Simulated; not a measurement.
# CH5FN: geometry relaxation

- system: CH5FN, multiplicity 2
- method: UKS r2SCANh/def2-SVP

The input holds or restrains some coordinates. It belongs to a series of runs on one base structure; here: pulled along the bonds that form and break, towards end A. Figures and captions count atoms from 1; the log counts them from 0 in places.

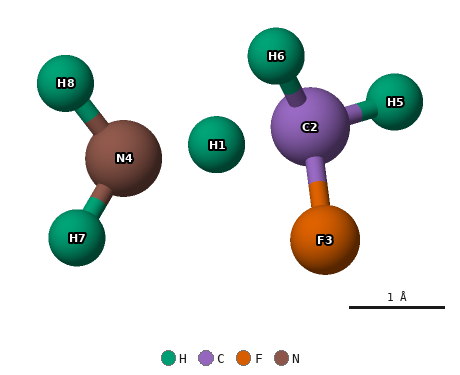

Fig. 1: The input geometry (ball-and-stick view, seen at a tilt; atoms are numbered from 1 in the order of the input). Bond lengths as drawn: C–F 1.35 Å, C–H 1.08 to 1.09 Å and H–N 1.02 Å.

Input
```yaml
crystal:
  periodic: [false, false, false]
  atoms:
    - { symbol: H, position_ang: [0.2587, -0.1669, -0.0178] }
    - { symbol: C, position_ang: [-1.134, -0.151, 0.0358] }
    - { symbol: F, position_ang: [-1.548, 0.4236, -1.1104] }
    - { symbol: "N", position_ang: [1.5983, -0.1506, -0.0276] }
    - { symbol: H, position_ang: [-1.4138, -1.1986, 0.0673] }
    - { symbol: H, position_ang: [-1.4271, 0.4519, 0.8894] }
    - { symbol: H, position_ang: [1.8277, 0.5589, -0.7194] }
    - { symbol: H, position_ang: [1.8381, 0.2326, 0.8826] }
magnetization:
  spin_polarized: true
  initial_magnetization: 1
basis:
  gaussian: { orbitals: def2-SVP }
hamiltonian:
  xc: r2scanh
relax:
  f_tol: 0.15
  max_steps: 25
  restrain:
    - { distance: [0, 3], at: 2.32, k: 30.0 }
    - { distance: [1, 0], at: 1.07, k: 30.0 }
output:
  orbitals: {}
```

Run on 2 threads of Arm Neoverse N1, 24 GiB of memory available, shared host.

Launch command:
```bash
dft run input.yaml --threads 2 --pin off --max-ram 3072MiB --backend cpu --events-out ev --progress --plain --runs-dir out
```

The program's output
```
The last accepted step is kept in [file] (removed where the run ends without a failure and the disk answers)
Engine: dft, aarch64-unknown-linux-gnu
Functional definition: r2SCANh
  parameter a = 0.1
  parameter k0 = 0.174
  parameter k1 = 0.065
  parameter a1 = 4.9479
  exchange = (1 - a)*r2scan_x(k0 = k0, k1 = k1, a1 = a1) + a*exact_x
  correlation = r2scan_c
741 factors; integrals over basis functions are off by at most 3.6e-4 eV
mean field evaluation 1: about -5309.9746 eV, gradient 3.5e1 eV
mean field evaluation 2: about -5302.0454 eV, gradient 5.1e1 eV
mean field evaluation 4: about -5315.2077 eV, gradient 3.4e0 eV
mean field evaluation 8: about -5315.2843 eV, gradient 2.2e-1 eV
mean field evaluation 16: about -5315.2845 eV, gradient 1.2e-4 eV
mean field -5315.28450586 eV, -195.3331027613 hartree, gradient 3.3e-5 eV, S^2 0.762805; 0 other end points of the search recorded, 0 dependent functions left out
the calculation of the forces begins
reference -5315.28451344 eV, -195.3331030396 hartree; 14, 13 occupied and 53, 54 virtual orbitals, 741 factors
relax step   1: F+E_penalty+E_count = -5315.28450586 eV  Δ(F+E_penalty+E_count) = +0.000e0 eV  max|allowed force component| = 1.104e0 eV/Å  E_restraint = 15.98669969 eV  max|allowed force component, restraints' pulls added| = 3.879e1 eV/Å  Δτ_max = 0.0000 Å  (30 SCF iters, accepted)
  distance H 0 - N 3 = 1.3397 Å
  distance C 1 - H 0 = 1.3938 Å
these checks for a lower state are left out or cut short: starts, cluster_reference, orbital_swaps, neighbouring_geometries, increment
741 factors; integrals over basis functions are off by at most 6.2e-4 eV
mean field -5315.51999503 eV, -195.3417568285 hartree, gradient 1.4e-5 eV, S^2 0.756615; 0 other end points of the search recorded, 0 dependent functions left out
the calculation of the forces begins
reference -5315.52000261 eV, -195.3417571071 hartree; 14, 13 occupied and 53, 54 virtual orbitals, 741 factors
relax step   2: F+E_penalty+E_count = -5315.51999503 eV  Δ(F+E_penalty+E_count) = -2.355e-1 eV  max|allowed force component| = 2.121e0 eV/Å  E_restraint = 5.88576944 eV  max|allowed force component, restraints' pulls added| = 2.317e1 eV/Å  Δτ_max = 0.1997 Å  (38 SCF iters, accepted)
  distance H 0 - N 3 = 1.7037 Å
  distance C 1 - H 0 = 1.1819 Å
these checks for a lower state are left out or cut short: starts, cluster_reference, orbital_swaps, neighbouring_geometries, increment
741 factors; integrals over basis functions are off by at most 6.6e-4 eV
mean field evaluation 32: about -5315.4308 eV, gradient 7.1e-4 eV
mean field -5315.43080927 eV, -195.3384793123 hartree, gradient 1.1e-5 eV, S^2 0.754414; 0 other end points of the search recorded, 0 dependent functions left out
the calculation of the forces begins
reference -5315.43081684 eV, -195.3384795905 hartree; 14, 13 occupied and 53, 54 virtual orbitals, 741 factors
relax step   3: F+E_penalty+E_count = -5315.43080927 eV  Δ(F+E_penalty+E_count) = +8.919e-2 eV  max|allowed force component| = 4.385e0 eV/Å  E_restraint = 1.00704057 eV  max|allowed force component, restraints' pulls added| = 7.520e0 eV/Å  Δτ_max = 0.1948 Å  (38 SCF iters, accepted)
  distance H 0 - N 3 = 2.0698 Å
  distance C 1 - H 0 = 1.0025 Å
these checks for a lower state are left out or cut short: starts, cluster_reference, orbital_swaps, neighbouring_geometries, increment
741 factors; integrals over basis functions are off by at most 6.9e-4 eV
mean field -5315.61140309 eV, -195.3451160126 hartree, gradient 2.3e-5 eV, S^2 0.754277; 0 other end points of the search recorded, 0 dependent functions left out
the calculation of the forces begins
reference -5315.61141061 eV, -195.3451162892 hartree; 14, 13 occupied and 53, 54 virtual orbitals, 741 factors
relax step   4: F+E_penalty+E_count = -5315.61140309 eV  Δ(F+E_penalty+E_count) = -1.806e-1 eV  max|allowed force component| = 1.264e0 eV/Å  E_restraint = 0.04497007 eV  max|allowed force component, restraints' pulls added| = 1.282e0 eV/Å  Δτ_max = 0.1949 Å  (36 SCF iters, accepted)
  distance H 0 - N 3 = 2.2653 Å
  distance C 1 - H 0 = 1.0676 Å
these checks for a lower state are left out or cut short: starts, cluster_reference, orbital_swaps, neighbouring_geometries, increment
741 factors; integrals over basis functions are off by at most 7.1e-4 eV
mean field -5315.69646383 eV, -195.3482419373 hartree, gradient 5.3e-5 eV, S^2 0.754266; 0 other end points of the search recorded, 0 dependent functions left out
the calculation of the forces begins
reference -5315.69647156 eV, -195.3482422214 hartree; 14, 13 occupied and 53, 54 virtual orbitals, 741 factors
relax step   5: F+E_penalty+E_count = -5315.69646383 eV  Δ(F+E_penalty+E_count) = -8.506e-2 eV  max|allowed force component| = 6.547e-1 eV/Å  E_restraint = 0.00422966 eV  max|allowed force component, restraints' pulls added| = 6.568e-1 eV/Å  Δτ_max = 0.1947 Å  (35 SCF iters, accepted)
  distance H 0 - N 3 = 2.3174 Å
  distance C 1 - H 0 = 1.0866 Å
these checks for a lower state are left out or cut short: starts, cluster_reference, orbital_swaps, neighbouring_geometries, increment
741 factors; integrals over basis functions are off by at most 7.1e-4 eV
mean field -5315.70419204 eV, -195.3485259437 hartree, gradient 1.1e-5 eV, S^2 0.754403; 0 other end points of the search recorded, 0 dependent functions left out
the calculation of the forces begins
reference -5315.70420001 eV, -195.3485262368 hartree; 14, 13 occupied and 53, 54 virtual orbitals, 741 factors
relax step   6: F+E_penalty+E_count = -5315.70419204 eV  Δ(F+E_penalty+E_count) = -7.728e-3 eV  max|allowed force component| = 1.406e0 eV/Å  E_restraint = 0.00679072 eV  max|allowed force component, restraints' pulls added| = 1.407e0 eV/Å  Δτ_max = 0.1942 Å  (38 SCF iters, accepted)
  distance H 0 - N 3 = 2.3195 Å
  distance C 1 - H 0 = 1.0913 Å
these checks for a lower state are left out or cut short: starts, cluster_reference, orbital_swaps, neighbouring_geometries, increment
741 factors; integrals over basis functions are off by at most 7.2e-4 eV
mean field evaluation 64: about -5315.7468 eV, gradient 8.0e-5 eV
mean field -5315.74681884 eV, -195.3500924496 hartree, gradient 8.0e-5 eV, S^2 0.754209; 0 other end points of the search recorded, 0 dependent functions left out
the calculation of the forces begins
reference -5315.74682688 eV, -195.3500927453 hartree; 14, 13 occupied and 53, 54 virtual orbitals, 741 factors
relax step   7: F+E_penalty+E_count = -5315.74681884 eV  Δ(F+E_penalty+E_count) = -4.263e-2 eV  max|allowed force component| = 4.941e-1 eV/Å  E_restraint = 0.00454886 eV  max|allowed force component, restraints' pulls added| = 6.688e-2 eV/Å  Δτ_max = 0.1180 Å  (33 SCF iters, accepted)
  distance H 0 - N 3 = 2.3201 Å
  distance C 1 - H 0 = 1.0874 Å
```

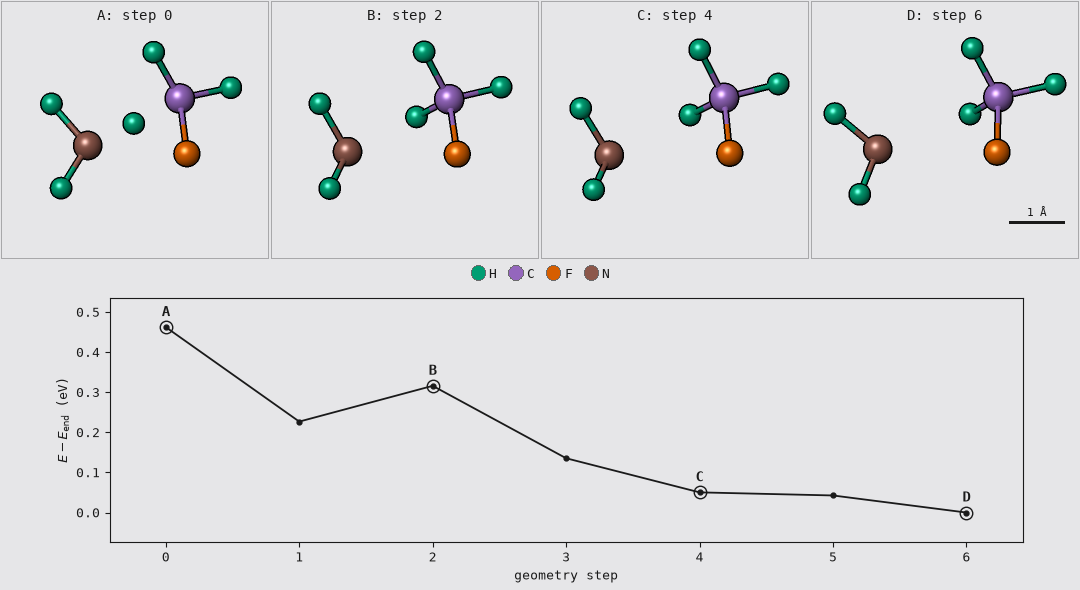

Fig. 2: Frames of the restrained relaxation (ball-and-stick view, seen at a tilt) above the curves, on which the letters mark them (the first geometry is step 0 here and step 1 in the log).

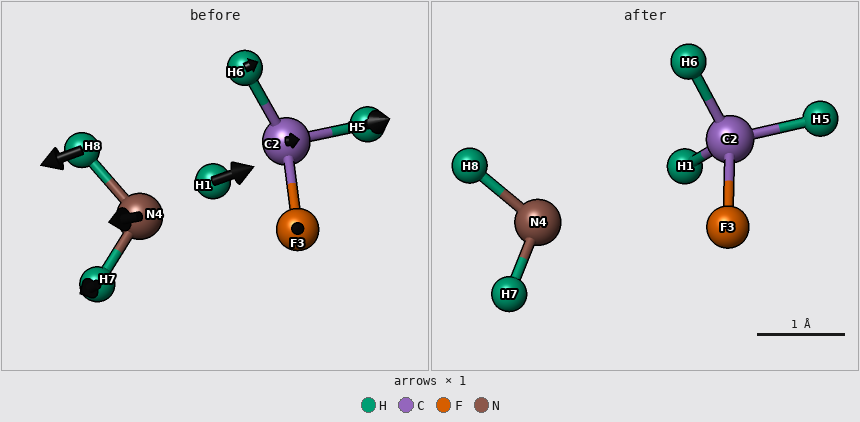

Fig. 3: Before (left) and after (right) the restrained relaxation, at one scale (ball-and-stick view, seen at a tilt). The black arrows give the displacements, at true length. The largest moves after the best rigid fit, 0.54 Å, are those of H1 and H8. Largest moves by element: H 0.54 Å, N 0.49 Å, C 0.17 Å, F 0.12 Å. Among the contacts that change: H1–C2 1.394 → 1.087 Å, C2–F3 1.347 → 1.373 Å, N4–H7 1.017 → 1.034 Å, C2–H6 1.085 → 1.101 Å. New bonds form: H1–C2 (1.39 → 1.09 Å). Among the angles that change: H5–C2–H6 116.4° → 109.0°, H7–N4–H8 107.0° → 101.8°. Over 6 geometry steps the energy falls by 0.462 eV. Largest force component: 1.1 eV/Å at the start, 0.49 eV/Å at the end. (Atoms are counted from 1 in the order of the input.)

```
741 factors; integrals over basis functions are off by at most 7.2e-4 eV
mean field -5315.74681884 eV, -195.3500924496 hartree, gradient 8.0e-5 eV, S^2 0.754209; 1 other end points of the search recorded, 0 dependent functions left out
the calculation of the forces begins
reference -5315.74682688 eV, -195.3500927453 hartree; 14, 13 occupied and 53, 54 virtual orbitals, 741 factors
Total energy: -5315.74682688 eV, -195.3500927453 hartree
Atom 0 at    -0.218964    -0.420857    -0.004514 Å, force     0.489459    -0.081842     0.014281 eV/Å
Atom 1 at    -1.287382    -0.219084     0.010994 Å, force    -0.494114     0.076907    -0.059434 eV/Å
Atom 2 at    -1.640599     0.506107    -1.100097 Å, force     0.018016     0.008630     0.028707 eV/Å
Atom 3 at     2.078473    -0.102012     0.048750 Å, force    -0.012768     0.062069    -0.062207 eV/Å
Atom 4 at    -1.830117    -1.175638     0.014965 Å, force    -0.034482    -0.021370     0.009001 eV/Å
Atom 5 at    -1.549518     0.345323     0.919080 Å, force     0.007932     0.002696     0.009305 eV/Å
Atom 6 at     2.153283     0.559420    -0.742478 Å, force     0.002906    -0.061096     0.059268 eV/Å
Atom 7 at     2.294725     0.506640     0.853201 Å, force     0.023051     0.014006     0.001079 eV/Å
Dipole moment:     0.246333     0.190225     0.302304 e Å
```

Trajectory as extended XYZ (Å, eV, eV/Å), 7 frames, from step=1 to step=7
```
8
Properties=species:S:1:pos:R:3:forces:R:3 step=1 energy=-5315.28451
H     0.2587   -0.1669   -0.0178    0.3200  -0.1252   0.1441
C    -1.1340   -0.1510    0.0358    1.0822   0.4753  -0.5626
F    -1.5480    0.4236   -1.1104   -0.1044   0.0853  -0.1952
N     1.5983   -0.1506   -0.0276   -1.1039  -0.9614  -0.2036
H    -1.4138   -1.1986    0.0673   -0.0343  -0.4826   0.1433
H    -1.4271    0.4519    0.8894   -0.0899   0.1292   0.4761
H     1.8277    0.5589   -0.7194   -0.0615   0.4519  -0.0388
H     1.8381    0.2326    0.8826   -0.0083   0.4274   0.2367
8
Properties=species:S:1:pos:R:3:forces:R:3 step=2 energy=-5315.51999
H     0.0593   -0.1775   -0.0150   -1.3323  -0.1072   0.2271
C    -1.1214   -0.1472    0.0310    2.1214  -0.0481  -0.2015
F    -1.5493    0.4249   -1.1129   -0.4560   0.3074  -0.5665
N     1.7628   -0.1752   -0.0339    0.0244  -0.9029  -0.1750
H    -1.4118   -1.2005    0.0687   -0.3405  -0.1388   0.2346
H    -1.4259    0.4520    0.8926   -0.2279  -0.0904   0.2882
H     1.8374    0.5758   -0.7216    0.0811   0.4789   0.0712
H     1.8488    0.2476    0.8909    0.1297   0.5010   0.1220
8
Properties=species:S:1:pos:R:3:forces:R:3 step=3 energy=-5315.43081
H    -0.1131   -0.1721   -0.0069    4.3852  -0.0694  -0.0287
C    -1.1148   -0.1489    0.0262   -3.5881   0.0249   0.1520
F    -1.5609    0.4289   -1.1206   -0.3634   0.2197  -0.4246
N     1.9563   -0.1972   -0.0405    0.0163   0.2532   0.0849
H    -1.4234   -1.1996    0.0742   -0.4465  -0.0254   0.2061
H    -1.4331    0.4459    0.8947   -0.2166  -0.2189   0.0864
H     1.8383    0.5853   -0.7201    0.0909  -0.2061   0.4875
H     1.8506    0.2576    0.8929    0.1221   0.0220  -0.5635
8
Properties=species:S:1:pos:R:3:forces:R:3 step=4 energy=-5315.61140
H    -0.1146   -0.1716   -0.0028    1.2645  -0.0274   0.1039
C    -1.1816   -0.1494    0.0248   -0.1446   0.0066  -0.2362
F    -1.6018    0.4367   -1.1335   -0.3753   0.0332  -0.0508
N     2.1504   -0.1803   -0.0384   -0.3590   0.6484   0.1128
H    -1.4801   -1.2014    0.0824   -0.5073  -0.0253   0.0780
H    -1.4782    0.4380    0.9002   -0.3637  -0.0473   0.1037
H     1.8453    0.5718   -0.6990    0.2378  -0.3778   0.2427
H     1.8606    0.2561    0.8663    0.2477  -0.2105  -0.3541
8
Properties=species:S:1:pos:R:3:forces:R:3 step=5 energy=-5315.69646
H    -0.1428   -0.2405    0.0145    0.5247  -0.0753   0.0084
C    -1.2272   -0.1708    0.0168   -0.3856  -0.1629   0.0282
F    -1.6448    0.4438   -1.1303   -0.0687   0.0336  -0.0320
N     2.1731   -0.1793   -0.0378   -0.2288   0.6547   0.3584
H    -1.6311   -1.1982    0.0721   -0.0396   0.1915   0.0022
H    -1.5493    0.4086    0.8958   -0.0699  -0.0324  -0.0097
H     1.9829    0.6025   -0.6969    0.1109  -0.2598   0.0272
H     2.0391    0.3338    0.8658    0.1572  -0.3494  -0.3826
8
Properties=species:S:1:pos:R:3:forces:R:3 step=6 energy=-5315.70419
H    -0.1918   -0.3425    0.0123    0.3774  -0.0582  -0.0126
C    -1.2735   -0.1983    0.0131   -0.3546  -0.1008   0.0441
F    -1.6553    0.4655   -1.1219   -0.0122   0.0174  -0.0157
N     2.1207   -0.1633   -0.0122    0.0577   1.4058   0.5253
H    -1.7546   -1.1916    0.0516    0.0005   0.1332  -0.0106
H    -1.5671    0.3831    0.9013   -0.0188  -0.0177  -0.0089
H     2.1117    0.6204   -0.7140    0.0098  -0.6276   0.2938
H     2.2097    0.4265    0.8697   -0.0598  -0.7521  -0.8156
8
Properties=species:S:1:pos:R:3:forces:R:3 step=7 energy=-5315.74682
H    -0.2190   -0.4209   -0.0045    0.4895  -0.0818   0.0143
C    -1.2874   -0.2191    0.0110   -0.4941   0.0769  -0.0594
F    -1.6406    0.5061   -1.1001    0.0180   0.0086   0.0287
N     2.0785   -0.1020    0.0488   -0.0128   0.0621  -0.0622
H    -1.8301   -1.1756    0.0150   -0.0345  -0.0214   0.0090
H    -1.5495    0.3453    0.9191    0.0079   0.0027   0.0093
H     2.1533    0.5594   -0.7425    0.0029  -0.0611   0.0593
H     2.2947    0.5066    0.8532    0.0231   0.0140   0.0011
```

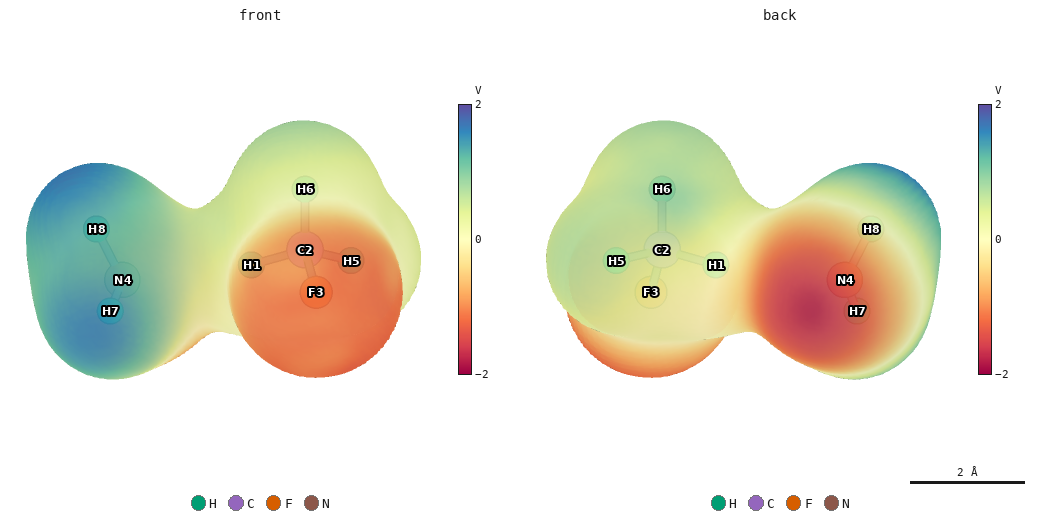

Fig. 4: The molecular electrostatic potential painted on the density surface at 0.002 e/bohr³, seen at a tilt and from behind; the colour scale runs from red (negative) to blue (positive). A positive charge is drawn to the negative regions and a negative charge to the positive ones.

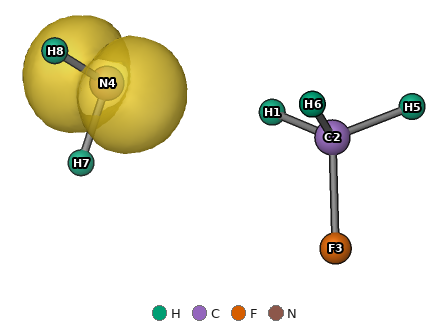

Fig. 5: Isosurfaces of the spin density at +0.08 (yellow) and −0.08 e/Å³ (cyan), seen at a tilt. The unpaired spin (1 electron) lies mostly on N4 (about 0.9), in electrons by Hirshfeld's partition.

Key numbers

```csv
quantity,value
outcome,converged under the restraints of the input
total energy,−5315.7468 eV
mean-field energy,−5315.7468 eV
⟨S²⟩,0.754
"largest force (length of the vector) at the end, held atoms and coordinates included",0.504 eV/Å
wall time,30 s (CPU time 58 s)
peak memory,0.19 GiB
```
